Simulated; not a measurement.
# Phonon sideband, S = 44.5

A model of a colour centre with displaced harmonic modes; the modes are chosen for illustration and stand for no material. The left panel shows four vibrations and how strongly an electronic transition excites each, the right one the spectrum that follows at 77 K. The transition without any vibration lies at 11.850 eV (dashed).

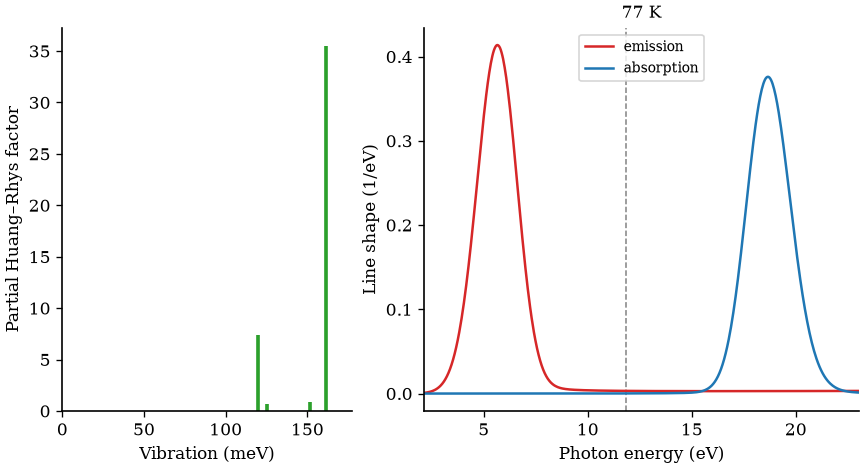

The Huang–Rhys factors add up to 44.47, the mean number of quanta that the transition leaves behind at low temperature. The mode at 161.2 meV carries the largest part of the relaxation energy, which is 6.83 eV in all. At absolute zero the zero-phonon line has a share exp(−44.47) = 4.9 × 10⁻²⁰ of the line shape, before the factor of the photon energy that emission and absorption add, so the spectrum is all sideband. Emission peaks at 5.635 eV and absorption at 18.659 eV, on either side of the zero-phonon line.

Values given without a source come from calculations.

Cost of the run (sum-sidebands (post-processing)): 5.3 s of wall time on 1 thread of Arm Neoverse N1, shared host.
